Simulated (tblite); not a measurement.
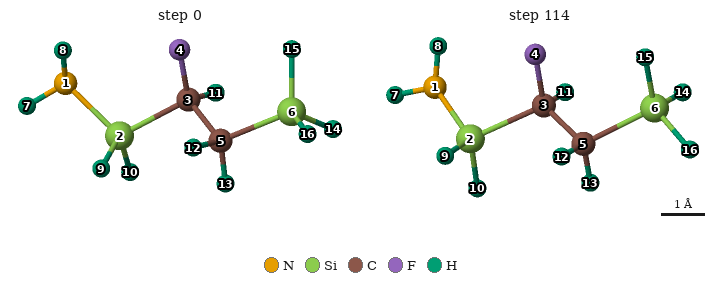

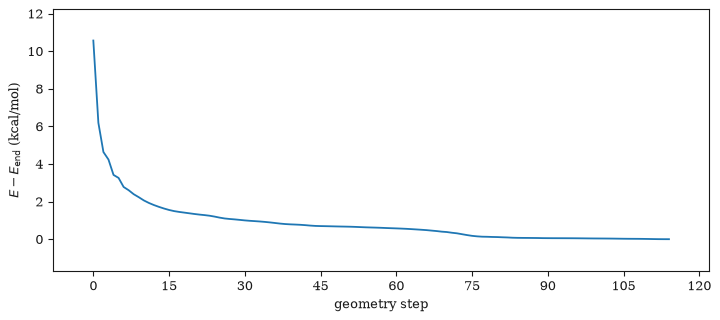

First and last geometry of a relaxation of C$_{2}$H$_{10}$FNSi$_{2}$, with the history of the run. A ball-and-stick model, seen at a tilt.

These are results of GFN2-xTB geometry optimisation, gas phase (tblite 0.8.0), not measurements. 

What do the curves and the structures tell?

Answer. It converged. The energy falls by 10.6 kcal/mol in 114 geometry steps. H14 moves most after the best rigid fit: 0.94 Å. By element the largest moves are H 0.94 Å, N 0.32 Å, Si 0.32 Å, C 0.24 Å, F 0.23 Å. Near-neighbour distances that change, for instance: N1–Si2 1.814 → 1.717 Å, Si2–C3 1.867 → 1.918 Å, N1–H7 1.045 → 1.007 Å, C5–Si6 1.871 → 1.907 Å. Among the angles between lasting bonds that change: Si2–N1–H7 105.2° → 119.7°, Si2–C3–C5 106.0° → 114.0°, F4–C3–H11 112.2° → 104.4°. Among other motions, groups turn about C5–Si6 by about 30°, Si2–C3 by about 25°. The run took 1.3 s on 1 thread of Arm Neoverse N1 (shared host).

| step | E − E(0), kcal/mol |
| --- | --- |
| 0 | 0.00 |
| 1 | -4.38 |
| 2 | -5.93 |
| 3 | -6.33 |
| 4 | -7.15 |
| 5 | -7.31 |
| 6 | -7.79 |
| 7 | -7.96 |
| 8 | -8.18 |
| 9 | -8.34 |
| 10 | -8.51 |
| 15 | -9.01 |
| 21 | -9.26 |
| 26 | -9.47 |
| 32 | -9.61 |
| 37 | -9.74 |
| 43 | -9.85 |
| 48 | -9.89 |
| 54 | -9.94 |
| 59 | -9.99 |
| 65 | -10.07 |
| 70 | -10.19 |
| 76 | -10.42 |
| 81 | -10.47 |
| 87 | -10.50 |
| 92 | -10.52 |
| 98 | -10.53 |
| 103 | -10.54 |
| 109 | -10.55 |
| 114 | -10.57 |
